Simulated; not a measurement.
**AlNH₅Cl: molecular dynamics (part 1 of 5)**

- system: AlNH₅Cl
- method: RKS B3LYP/def2-mTZVP

It belongs to a series of runs on one base structure; here: dynamics from the highest image of the converged band. Figures and captions count atoms from 1; the log counts them from 0 in places.

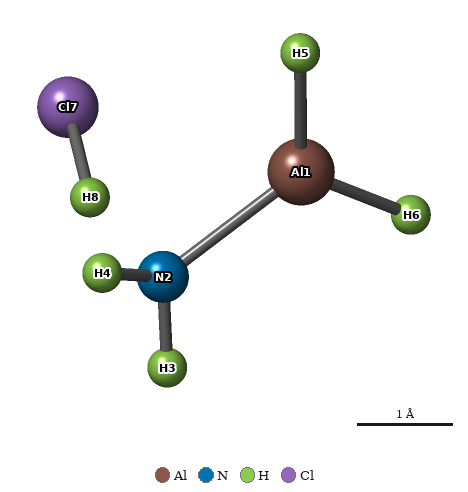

Figure 1. The starting structure (ball-and-stick view, seen at a tilt; atoms are numbered from 1 in the order of the input). Sticks mark near contacts.

The input:
```yaml
crystal:
  periodic: [false, false, false]
  atoms:
    - { symbol: Al, position_ang: [0.014903, -0.177913, 0.160875] }
    - { symbol: "N", position_ang: [-0.013642, 0.068257, 1.973505] }
    - { symbol: H, position_ang: [-0.810748, -0.225173, 2.528697] }
    - { symbol: H, position_ang: [0.828743, -0.032823, 2.530142] }
    - { symbol: H, position_ang: [1.430524, -0.147449, -0.524563] }
    - { symbol: H, position_ang: [-1.369781, -0.475078, -0.523894] }
    - { symbol: Cl, position_ang: [-0.358125, 2.944224, 1.176955] }
    - { symbol: H, position_ang: [-0.208373, 1.705455, 1.792282] }
basis:
  gaussian: { orbitals: def2-mTZVP }
hamiltonian:
  xc: b3lyp
md:
  timestep: 0.5
  n_steps: 200
  ensemble: nve
  temperature: 300.0
  initial_velocities: maxwell_boltzmann
  seed: 5877
```

Hardware: 2 threads of AMD EPYC (Zen 5), 32 GiB of memory available, shared host.

Launch command:
```bash
dft run input.yaml --threads 2 --pin off --max-ram 3072MiB --backend cpu --events-out ev --progress --plain --runs-dir out
```

The program's output:
```
Engine: dft, x86_64-unknown-linux-gnu
Functional definition: B3LYP
  parameter a0 = 0.2
  parameter ax = 0.72
  parameter ac = 0.81
  exchange = (1 - a0 - ax)*slater_x + ax*b88_x + a0*exact_x
  correlation = (1 - ac)*vwn_rpa_c + ac*lyp_c
756 factors; integrals over basis functions are off by at most 5.6e-4 eV
mean field evaluation 1: about -20686.2587 eV, gradient 6.4e1 eV
mean field evaluation 2: about -20668.4999 eV, gradient 1.0e2 eV
mean field evaluation 4: about -20693.7733 eV, gradient 5.3e0 eV
mean field evaluation 8: about -20693.8610 eV, gradient 4.2e-2 eV
mean field -20693.86105372 eV, -760.4853669214 hartree, gradient 1.6e-5 eV, S^2 0.000000; 0 other end points of the search recorded, 0 dependent functions left out
the calculation of the forces begins
reference -20693.86132147 eV, -760.4853767611 hartree; 21, 21 occupied and 57, 57 virtual orbitals, 756 factors
md step     0: t =     0.00 fs  T =   300.0 K  F+E_penalty+E_count = -20693.86105372 eV  E_kin = 0.232668 eV  conserved = -20693.62838572 eV  (24 SCF iters)
these checks for a lower state are left out or cut short: starts, cluster_reference, orbital_swaps, neighbouring_geometries, increment
756 factors; integrals over basis functions are off by at most 5.6e-4 eV
mean field evaluation 16: about -20693.8295 eV, gradient 9.8e-1 eV
mean field -20693.85605353 eV, -760.4851831679 hartree, gradient 9.3e-6 eV, S^2 0.000000; 0 other end points of the search recorded, 0 dependent functions left out
the calculation of the forces begins
reference -20693.85632119 eV, -760.4851930042 hartree; 21, 21 occupied and 57, 57 virtual orbitals, 756 factors
md step     1: t =     0.50 fs  T =   293.7 K  F+E_penalty+E_count = -20693.85605353 eV  E_kin = 0.227763 eV  conserved = -20693.62829021 eV  (30 SCF iters)
[... from here on the SCF iterations and repeated set-up lines of each step are left out, up to the last step ...]
md step     2: t =     1.00 fs  T =   276.7 K  F+E_penalty+E_count = -20693.84261562 eV  E_kin = 0.214628 eV  conserved = -20693.62798723 eV  (30 SCF iters)
md step     3: t =     1.50 fs  T =   255.1 K  F+E_penalty+E_count = -20693.82547095 eV  E_kin = 0.197866 eV  conserved = -20693.62760486 eV  (31 SCF iters)
md step     4: t =     2.00 fs  T =   236.1 K  F+E_penalty+E_count = -20693.81048794 eV  E_kin = 0.183144 eV  conserved = -20693.62734381 eV  (30 SCF iters)
md step     5: t =     2.50 fs  T =   224.7 K  F+E_penalty+E_count = -20693.80165093 eV  E_kin = 0.174305 eV  conserved = -20693.62734607 eV  (30 SCF iters)
md step     6: t =     3.00 fs  T =   221.0 K  F+E_penalty+E_count = -20693.79895343 eV  E_kin = 0.171367 eV  conserved = -20693.62758630 eV  (30 SCF iters)
md step     7: t =     3.50 fs  T =   220.3 K  F+E_penalty+E_count = -20693.79876075 eV  E_kin = 0.170865 eV  conserved = -20693.62789622 eV  (31 SCF iters)
md step     8: t =     4.00 fs  T =   216.9 K  F+E_penalty+E_count = -20693.79629817 eV  E_kin = 0.168203 eV  conserved = -20693.62809548 eV  (31 SCF iters)
md step     9: t =     4.50 fs  T =   206.7 K  F+E_penalty+E_count = -20693.78838844 eV  E_kin = 0.160288 eV  conserved = -20693.62810040 eV  (30 SCF iters)
md step    10: t =     5.00 fs  T =   189.4 K  F+E_penalty+E_count = -20693.77480599 eV  E_kin = 0.146868 eV  conserved = -20693.62793846 eV  (31 SCF iters)
md step    11: t =     5.50 fs  T =   167.9 K  F+E_penalty+E_count = -20693.75794654 eV  E_kin = 0.130248 eV  conserved = -20693.62769828 eV  (31 SCF iters)
md step    12: t =     6.00 fs  T =   147.0 K  F+E_penalty+E_count = -20693.74150193 eV  E_kin = 0.114028 eV  conserved = -20693.62747439 eV  (31 SCF iters)
md step    13: t =     6.50 fs  T =   131.1 K  F+E_penalty+E_count = -20693.72897476 eV  E_kin = 0.101638 eV  conserved = -20693.62733701 eV  (23 SCF iters)
md step    14: t =     7.00 fs  T =   122.8 K  F+E_penalty+E_count = -20693.72253694 eV  E_kin = 0.095214 eV  conserved = -20693.62732331 eV  (23 SCF iters)
md step    15: t =     7.50 fs  T =   122.5 K  F+E_penalty+E_count = -20693.72240646 eV  E_kin = 0.094968 eV  conserved = -20693.62743887 eV  (22 SCF iters)
md step    16: t =     8.00 fs  T =   127.8 K  F+E_penalty+E_count = -20693.72675505 eV  E_kin = 0.099097 eV  conserved = -20693.62765801 eV  (26 SCF iters)
md step    17: t =     8.50 fs  T =   134.4 K  F+E_penalty+E_count = -20693.73214600 eV  E_kin = 0.104225 eV  conserved = -20693.62792140 eV  (30 SCF iters)
md step    18: t =     9.00 fs  T =   137.2 K  F+E_penalty+E_count = -20693.73451476 eV  E_kin = 0.106376 eV  conserved = -20693.62813861 eV  (30 SCF iters)
md step    19: t =     9.50 fs  T =   132.1 K  F+E_penalty+E_count = -20693.73061932 eV  E_kin = 0.102413 eV  conserved = -20693.62820658 eV  (30 SCF iters)
md step    20: t =    10.00 fs  T =   118.1 K  F+E_penalty+E_count = -20693.71962140 eV  E_kin = 0.091564 eV  conserved = -20693.62805732 eV  (29 SCF iters)
md step    21: t =    10.50 fs  T =    98.4 K  F+E_penalty+E_count = -20693.70405274 eV  E_kin = 0.076333 eV  conserved = -20693.62772016 eV  (31 SCF iters)
md step    22: t =    11.00 fs  T =    79.8 K  F+E_penalty+E_count = -20693.68925352 eV  E_kin = 0.061905 eV  conserved = -20693.62734858 eV  (31 SCF iters)
md step    23: t =    11.50 fs  T =    69.4 K  F+E_penalty+E_count = -20693.68097680 eV  E_kin = 0.053826 eV  conserved = -20693.62715041 eV  (22 SCF iters)
md step    24: t =    12.00 fs  T =    70.9 K  F+E_penalty+E_count = -20693.68226252 eV  E_kin = 0.055020 eV  conserved = -20693.62724295 eV  (23 SCF iters)
md step    25: t =    12.50 fs  T =    82.7 K  F+E_penalty+E_count = -20693.69169963 eV  E_kin = 0.064140 eV  conserved = -20693.62755988 eV  (23 SCF iters)
md step    26: t =    13.00 fs  T =    98.6 K  F+E_penalty+E_count = -20693.70440357 eV  E_kin = 0.076496 eV  conserved = -20693.62790783 eV  (31 SCF iters)
md step    27: t =    13.50 fs  T =   111.9 K  F+E_penalty+E_count = -20693.71490595 eV  E_kin = 0.086795 eV  conserved = -20693.62811107 eV  (31 SCF iters)
md step    28: t =    14.00 fs  T =   118.3 K  F+E_penalty+E_count = -20693.71986085 eV  E_kin = 0.091754 eV  conserved = -20693.62810730 eV  (30 SCF iters)
md step    29: t =    14.50 fs  T =   117.5 K  F+E_penalty+E_count = -20693.71910097 eV  E_kin = 0.091158 eV  conserved = -20693.62794255 eV  (31 SCF iters)
md step    30: t =    15.00 fs  T =   112.6 K  F+E_penalty+E_count = -20693.71502599 eV  E_kin = 0.087314 eV  conserved = -20693.62771243 eV  (31 SCF iters)
md step    31: t =    15.50 fs  T =   107.9 K  F+E_penalty+E_count = -20693.71115518 eV  E_kin = 0.083646 eV  conserved = -20693.62750952 eV  (24 SCF iters)
md step    32: t =    16.00 fs  T =   107.4 K  F+E_penalty+E_count = -20693.71065730 eV  E_kin = 0.083259 eV  conserved = -20693.62739858 eV  (24 SCF iters)
md step    33: t =    16.50 fs  T =   113.3 K  F+E_penalty+E_count = -20693.71528619 eV  E_kin = 0.087875 eV  conserved = -20693.62741149 eV  (23 SCF iters)
md step    34: t =    17.00 fs  T =   125.5 K  F+E_penalty+E_count = -20693.72484374 eV  E_kin = 0.097295 eV  conserved = -20693.62754868 eV  (24 SCF iters)
md step    35: t =    17.50 fs  T =   141.1 K  F+E_penalty+E_count = -20693.73717549 eV  E_kin = 0.109398 eV  conserved = -20693.62777741 eV  (26 SCF iters)
md step    36: t =    18.00 fs  T =   155.6 K  F+E_penalty+E_count = -20693.74871528 eV  E_kin = 0.120685 eV  conserved = -20693.62803063 eV  (31 SCF iters)
md step    37: t =    18.50 fs  T =   164.2 K  F+E_penalty+E_count = -20693.75558403 eV  E_kin = 0.127372 eV  conserved = -20693.62821192 eV  (31 SCF iters)
md step    38: t =    19.00 fs  T =   163.6 K  F+E_penalty+E_count = -20693.75511354 eV  E_kin = 0.126890 eV  conserved = -20693.62822331 eV  (31 SCF iters)
md step    39: t =    19.50 fs  T =   153.8 K  F+E_penalty+E_count = -20693.74732720 eV  E_kin = 0.119307 eV  conserved = -20693.62802035 eV  (31 SCF iters)
md step    40: t =    20.00 fs  T =   139.1 K  F+E_penalty+E_count = -20693.73553138 eV  E_kin = 0.107862 eV  conserved = -20693.62766934 eV  (31 SCF iters)
md step    41: t =    20.50 fs  T =   126.2 K  F+E_penalty+E_count = -20693.72521083 eV  E_kin = 0.097865 eV  conserved = -20693.62734633 eV  (31 SCF iters)
md step    42: t =    21.00 fs  T =   121.3 K  F+E_penalty+E_count = -20693.72133107 eV  E_kin = 0.094093 eV  conserved = -20693.62723781 eV  (23 SCF iters)
md step    43: t =    21.50 fs  T =   126.6 K  F+E_penalty+E_count = -20693.72555419 eV  E_kin = 0.098151 eV  conserved = -20693.62740310 eV  (23 SCF iters)
md step    44: t =    22.00 fs  T =   138.8 K  F+E_penalty+E_count = -20693.73535531 eV  E_kin = 0.107626 eV  conserved = -20693.62772978 eV  (31 SCF iters)
md step    45: t =    22.50 fs  T =   151.7 K  F+E_penalty+E_count = -20693.74568071 eV  E_kin = 0.117654 eV  conserved = -20693.62802699 eV  (29 SCF iters)
md step    46: t =    23.00 fs  T =   159.5 K  F+E_penalty+E_count = -20693.75182090 eV  E_kin = 0.123664 eV  conserved = -20693.62815733 eV  (30 SCF iters)
md step    47: t =    23.50 fs  T =   159.2 K  F+E_penalty+E_count = -20693.75156153 eV  E_kin = 0.123466 eV  conserved = -20693.62809573 eV  (30 SCF iters)
md step    48: t =    24.00 fs  T =   151.8 K  F+E_penalty+E_count = -20693.74567084 eV  E_kin = 0.117768 eV  conserved = -20693.62790306 eV  (30 SCF iters)
md step    49: t =    24.50 fs  T =   141.0 K  F+E_penalty+E_count = -20693.73703437 eV  E_kin = 0.109364 eV  conserved = -20693.62767080 eV  (30 SCF iters)
md step    50: t =    25.00 fs  T =   131.2 K  F+E_penalty+E_count = -20693.72924635 eV  E_kin = 0.101766 eV  conserved = -20693.62748054 eV  (23 SCF iters)
md step    51: t =    25.50 fs  T =   126.2 K  F+E_penalty+E_count = -20693.72529993 eV  E_kin = 0.097912 eV  conserved = -20693.62738757 eV  (24 SCF iters)
md step    52: t =    26.00 fs  T =   128.0 K  F+E_penalty+E_count = -20693.72667624 eV  E_kin = 0.099259 eV  conserved = -20693.62741739 eV  (23 SCF iters)
md step    53: t =    26.50 fs  T =   135.8 K  F+E_penalty+E_count = -20693.73291976 eV  E_kin = 0.105355 eV  conserved = -20693.62756492 eV  (24 SCF iters)
md step    54: t =    27.00 fs  T =   146.9 K  F+E_penalty+E_count = -20693.74173013 eV  E_kin = 0.113939 eV  conserved = -20693.62779132 eV  (26 SCF iters)
md step    55: t =    27.50 fs  T =   156.8 K  F+E_penalty+E_count = -20693.74961177 eV  E_kin = 0.121590 eV  conserved = -20693.62802209 eV  (30 SCF iters)
md step    56: t =    28.00 fs  T =   161.1 K  F+E_penalty+E_count = -20693.75307843 eV  E_kin = 0.124921 eV  conserved = -20693.62815778 eV  (30 SCF iters)
md step    57: t =    28.50 fs  T =   157.4 K  F+E_penalty+E_count = -20693.75020293 eV  E_kin = 0.122093 eV  conserved = -20693.62811020 eV  (29 SCF iters)
md step    58: t =    29.00 fs  T =   147.1 K  F+E_penalty+E_count = -20693.74192220 eV  E_kin = 0.114060 eV  conserved = -20693.62786223 eV  (30 SCF iters)
md step    59: t =    29.50 fs  T =   135.0 K  F+E_penalty+E_count = -20693.73219838 eV  E_kin = 0.104683 eV  conserved = -20693.62751518 eV  (30 SCF iters)
md step    60: t =    30.00 fs  T =   127.8 K  F+E_penalty+E_count = -20693.72640480 eV  E_kin = 0.099146 eV  conserved = -20693.62725898 eV  (29 SCF iters)
md step    61: t =    30.50 fs  T =   130.5 K  F+E_penalty+E_count = -20693.72845358 eV  E_kin = 0.101202 eV  conserved = -20693.62725146 eV  (22 SCF iters)
md step    62: t =    31.00 fs  T =   143.1 K  F+E_penalty+E_count = -20693.73845673 eV  E_kin = 0.110959 eV  conserved = -20693.62749747 eV  (23 SCF iters)
md step    63: t =    31.50 fs  T =   160.9 K  F+E_penalty+E_count = -20693.75265298 eV  E_kin = 0.124804 eV  conserved = -20693.62784870 eV  (29 SCF iters)
md step    64: t =    32.00 fs  T =   177.3 K  F+E_penalty+E_count = -20693.76560679 eV  E_kin = 0.137486 eV  conserved = -20693.62812111 eV  (29 SCF iters)
md step    65: t =    32.50 fs  T =   186.7 K  F+E_penalty+E_count = -20693.77299752 eV  E_kin = 0.144787 eV  conserved = -20693.62821015 eV  (30 SCF iters)
md step    66: t =    33.00 fs  T =   187.2 K  F+E_penalty+E_count = -20693.77328551 eV  E_kin = 0.145167 eV  conserved = -20693.62811897 eV  (30 SCF iters)
md step    67: t =    33.50 fs  T =   180.3 K  F+E_penalty+E_count = -20693.76775727 eV  E_kin = 0.139839 eV  conserved = -20693.62791780 eV  (29 SCF iters)
md step    68: t =    34.00 fs  T =   169.9 K  F+E_penalty+E_count = -20693.75949058 eV  E_kin = 0.131798 eV  conserved = -20693.62769301 eV  (30 SCF iters)
md step    69: t =    34.50 fs  T =   160.5 K  F+E_penalty+E_count = -20693.75200472 eV  E_kin = 0.124488 eV  conserved = -20693.62751640 eV  (30 SCF iters)
md step    70: t =    35.00 fs  T =   155.6 K  F+E_penalty+E_count = -20693.74809474 eV  E_kin = 0.120659 eV  conserved = -20693.62743553 eV  (30 SCF iters)
md step    71: t =    35.50 fs  T =   156.8 K  F+E_penalty+E_count = -20693.74904713 eV  E_kin = 0.121576 eV  conserved = -20693.62747127 eV  (30 SCF iters)
md step    72: t =    36.00 fs  T =   163.3 K  F+E_penalty+E_count = -20693.75430220 eV  E_kin = 0.126688 eV  conserved = -20693.62761469 eV  (26 SCF iters)
md step    73: t =    36.50 fs  T =   172.5 K  F+E_penalty+E_count = -20693.76161736 eV  E_kin = 0.133795 eV  conserved = -20693.62782227 eV  (29 SCF iters)
md step    74: t =    37.00 fs  T =   180.2 K  F+E_penalty+E_count = -20693.76779143 eV  E_kin = 0.139776 eV  conserved = -20693.62801586 eV  (30 SCF iters)
md step    75: t =    37.50 fs  T =   182.9 K  F+E_penalty+E_count = -20693.76991516 eV  E_kin = 0.141815 eV  conserved = -20693.62809995 eV  (30 SCF iters)
md step    76: t =    38.00 fs  T =   179.0 K  F+E_penalty+E_count = -20693.76683919 eV  E_kin = 0.138833 eV  conserved = -20693.62800574 eV  (30 SCF iters)
md step    77: t =    38.50 fs  T =   170.7 K  F+E_penalty+E_count = -20693.76016652 eV  E_kin = 0.132417 eV  conserved = -20693.62774912 eV  (31 SCF iters)
md step    78: t =    39.00 fs  T =   163.1 K  F+E_penalty+E_count = -20693.75392293 eV  E_kin = 0.126468 eV  conserved = -20693.62745535 eV  (30 SCF iters)
md step    79: t =    39.50 fs  T =   161.6 K  F+E_penalty+E_count = -20693.75261156 eV  E_kin = 0.125312 eV  conserved = -20693.62729932 eV  (31 SCF iters)
md step    80: t =    40.00 fs  T =   169.2 K  F+E_penalty+E_count = -20693.75858779 eV  E_kin = 0.131205 eV  conserved = -20693.62738286 eV  (23 SCF iters)
md step    81: t =    40.50 fs  T =   184.2 K  F+E_penalty+E_count = -20693.77054713 eV  E_kin = 0.142890 eV  conserved = -20693.62765668 eV  (30 SCF iters)
md step    82: t =    41.00 fs  T =   201.5 K  F+E_penalty+E_count = -20693.78424711 eV  E_kin = 0.156282 eV  conserved = -20693.62796510 eV  (30 SCF iters)
md step    83: t =    41.50 fs  T =   214.9 K  F+E_penalty+E_count = -20693.79483368 eV  E_kin = 0.166672 eV  conserved = -20693.62816189 eV  (30 SCF iters)
md step    84: t =    42.00 fs  T =   220.4 K  F+E_penalty+E_count = -20693.79909684 eV  E_kin = 0.170910 eV  conserved = -20693.62818721 eV  (30 SCF iters)
md step    85: t =    42.50 fs  T =   217.1 K  F+E_penalty+E_count = -20693.79647337 eV  E_kin = 0.168407 eV  conserved = -20693.62806606 eV  (30 SCF iters)
md step    86: t =    43.00 fs  T =   207.4 K  F+E_penalty+E_count = -20693.78873982 eV  E_kin = 0.160874 eV  conserved = -20693.62786621 eV  (30 SCF iters)
md step    87: t =    43.50 fs  T =   195.1 K  F+E_penalty+E_count = -20693.77898641 eV  E_kin = 0.151326 eV  conserved = -20693.62766066 eV  (30 SCF iters)
md step    88: t =    44.00 fs  T =   184.3 K  F+E_penalty+E_count = -20693.77045476 eV  E_kin = 0.142946 eV  conserved = -20693.62750879 eV  (30 SCF iters)
md step    89: t =    44.50 fs  T =   178.1 K  F+E_penalty+E_count = -20693.76556473 eV  E_kin = 0.138115 eV  conserved = -20693.62744998 eV  (30 SCF iters)
md step    90: t =    45.00 fs  T =   177.6 K  F+E_penalty+E_count = -20693.76526389 eV  E_kin = 0.137764 eV  conserved = -20693.62750014 eV  (26 SCF iters)
md step    91: t =    45.50 fs  T =   182.0 K  F+E_penalty+E_count = -20693.76877163 eV  E_kin = 0.141125 eV  conserved = -20693.62764702 eV  (30 SCF iters)
md step    92: t =    46.00 fs  T =   188.2 K  F+E_penalty+E_count = -20693.77379237 eV  E_kin = 0.145947 eV  conserved = -20693.62784581 eV  (31 SCF iters)
md step    93: t =    46.50 fs  T =   192.4 K  F+E_penalty+E_count = -20693.77725144 eV  E_kin = 0.149230 eV  conserved = -20693.62802141 eV  (30 SCF iters)
md step    94: t =    47.00 fs  T =   191.3 K  F+E_penalty+E_count = -20693.77648722 eV  E_kin = 0.148399 eV  conserved = -20693.62808800 eV  (31 SCF iters)
md step    95: t =    47.50 fs  T =   183.8 K  F+E_penalty+E_count = -20693.77056715 eV  E_kin = 0.142577 eV  conserved = -20693.62799012 eV  (31 SCF iters)
md step    96: t =    48.00 fs  T =   171.9 K  F+E_penalty+E_count = -20693.76108399 eV  E_kin = 0.133332 eV  conserved = -20693.62775214 eV  (31 SCF iters)
md step    97: t =    48.50 fs  T =   160.2 K  F+E_penalty+E_count = -20693.75172678 eV  E_kin = 0.124236 eV  conserved = -20693.62749082 eV  (30 SCF iters)
md step    98: t =    49.00 fs  T =   153.6 K  F+E_penalty+E_count = -20693.74648764 eV  E_kin = 0.119130 eV  conserved = -20693.62735719 eV  (30 SCF iters)
md step    99: t =    49.50 fs  T =   154.7 K  F+E_penalty+E_count = -20693.74740331 eV  E_kin = 0.119970 eV  conserved = -20693.62743286 eV  (23 SCF iters)
md step   100: t =    50.00 fs  T =   162.0 K  F+E_penalty+E_count = -20693.75334046 eV  E_kin = 0.125669 eV  conserved = -20693.62767116 eV  (30 SCF iters)
md step   101: t =    50.50 fs  T =   171.1 K  F+E_penalty+E_count = -20693.76067072 eV  E_kin = 0.132732 eV  conserved = -20693.62793880 eV  (31 SCF iters)
md step   102: t =    51.00 fs  T =   176.8 K  F+E_penalty+E_count = -20693.76525224 eV  E_kin = 0.137142 eV  conserved = -20693.62811051 eV  (31 SCF iters)
md step   103: t =    51.50 fs  T =   175.6 K  F+E_penalty+E_count = -20693.76435060 eV  E_kin = 0.136220 eV  conserved = -20693.62813063 eV  (31 SCF iters)
md step   104: t =    52.00 fs  T =   167.0 K  F+E_penalty+E_count = -20693.75754809 eV  E_kin = 0.129533 eV  conserved = -20693.62801500 eV  (31 SCF iters)
md step   105: t =    52.50 fs  T =   153.1 K  F+E_penalty+E_count = -20693.74655804 eV  E_kin = 0.118738 eV  conserved = -20693.62782026 eV  (31 SCF iters)
md step   106: t =    53.00 fs  T =   137.6 K  F+E_penalty+E_count = -20693.73436938 eV  E_kin = 0.106755 eV  conserved = -20693.62761415 eV  (31 SCF iters)
md step   107: t =    53.50 fs  T =   124.7 K  F+E_penalty+E_count = -20693.72417726 eV  E_kin = 0.096719 eV  conserved = -20693.62745796 eV  (31 SCF iters)
md step   108: t =    54.00 fs  T =   117.3 K  F+E_penalty+E_count = -20693.71839946 eV  E_kin = 0.091003 eV  conserved = -20693.62739643 eV  (26 SCF iters)
md step   109: t =    54.50 fs  T =   116.7 K  F+E_penalty+E_count = -20693.71795814 eV  E_kin = 0.090508 eV  conserved = -20693.62745034 eV  (30 SCF iters)
md step   110: t =    55.00 fs  T =   121.7 K  F+E_penalty+E_count = -20693.72195742 eV  E_kin = 0.094348 eV  conserved = -20693.62760978 eV  (30 SCF iters)
md step   111: t =    55.50 fs  T =   129.0 K  F+E_penalty+E_count = -20693.72786862 eV  E_kin = 0.100040 eV  conserved = -20693.62782840 eV  (31 SCF iters)
md step   112: t =    56.00 fs  T =   134.4 K  F+E_penalty+E_count = -20693.73229188 eV  E_kin = 0.104265 eV  conserved = -20693.62802677 eV  (31 SCF iters)
```

The B3LYP/def2-mTZVP dynamics run behind this (8 atoms in its input) took 2.1 min of wall time on 2 threads of AMD EPYC 9R45 (Zen 5). The machine was shared with other jobs. The program was a development build.
